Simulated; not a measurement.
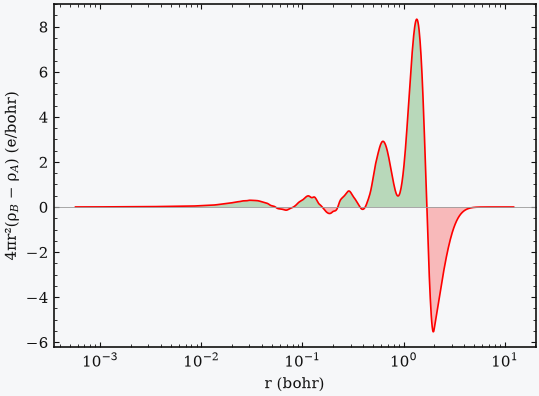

Ra²⁺ (Z = 88, 86 electrons) in [Rn] was computed in two surroundings: the free atom or ion; the hard spherical wall at 2 bohr. Computed with the in-house radial solver: scalar-relativistic Kohn-Sham, PBEsol, spin-unpolarised, spherical densities, finite nucleus.

The plot shows the radial density of run B less that of run A; on the logarithmic r axis, areas aren't charges.

Which run is A and which is B? Where does the charge move?

A is the free atom or ion; B is the hard spherical wall at 2 bohr. B holds 4.8 electrons more than A where the difference is positive (most at r = 1.3 bohr) and 4.8 electrons fewer where it is negative (most at r = 2.0 bohr), with no net change. The tighter surroundings push the outer density inwards. The energy of B less that of A is 490.0 eV.

Of two timed runs behind this, the shorter took 0.14 s of wall time and the longer 0.16 s, on one thread (processor not recorded).
